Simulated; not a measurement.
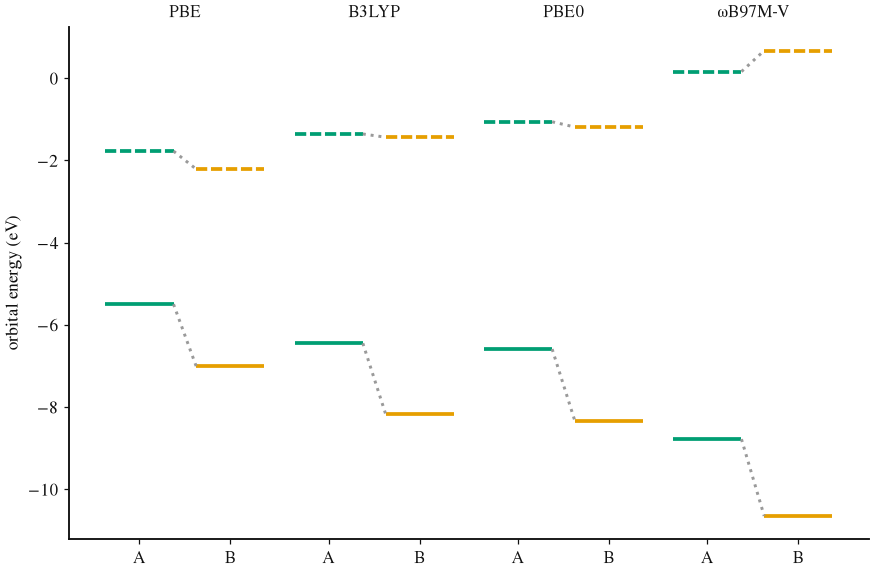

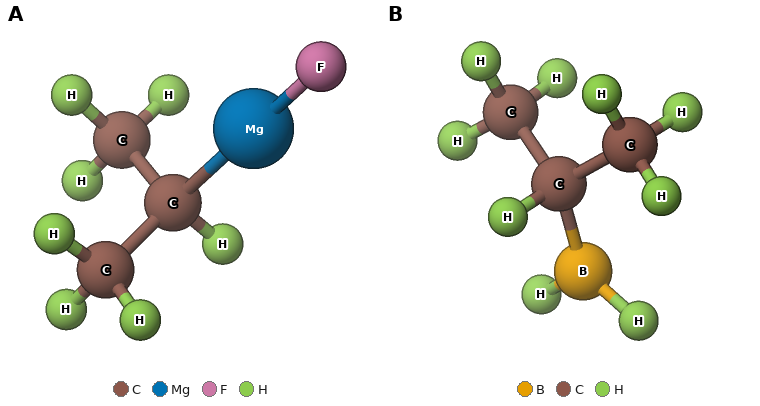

One change: A, C₃H₇FMg (SMILES C[CH](C)[Mg][F]), becomes B, C₃H₉B (SMILES BC(C)C). MgF (bound through Mg) on C is replaced by BH₂. HOMO (solid) and LUMO (dashed) computed in def2-TZVPP at PBE0-D4/def2-TZVP geometries, both minima by their frequencies, gas phase. Empty levels above zero depend strongly on the basis.

Q: What does the change do to HOMO and LUMO?

A: PBE: the HOMO falls by 1.51 eV, the LUMO falls by 0.44 eV, and the separation goes from 3.72 to 4.80 eV. B3LYP: the HOMO falls by 1.72 eV, the LUMO falls by 0.08 eV, and the separation goes from 5.09 to 6.73 eV. PBE0: the HOMO falls by 1.75 eV, the LUMO falls by 0.13 eV, and the separation goes from 5.53 to 7.15 eV. ωB97M-V: the HOMO falls by 1.87 eV, the LUMO rises by 0.51 eV, and the separation goes from 8.94 to 11.32 eV.

Q: Do the functionals agree on the effect?

A: Not on every direction; the HOMO shift lies between −1.87 and −1.51 eV and the LUMO shift between −0.44 and 0.51 eV, while the separations themselves differ by up to 6.5 eV between functionals.

Known limits of this run: one conformer of each flexible molecule.
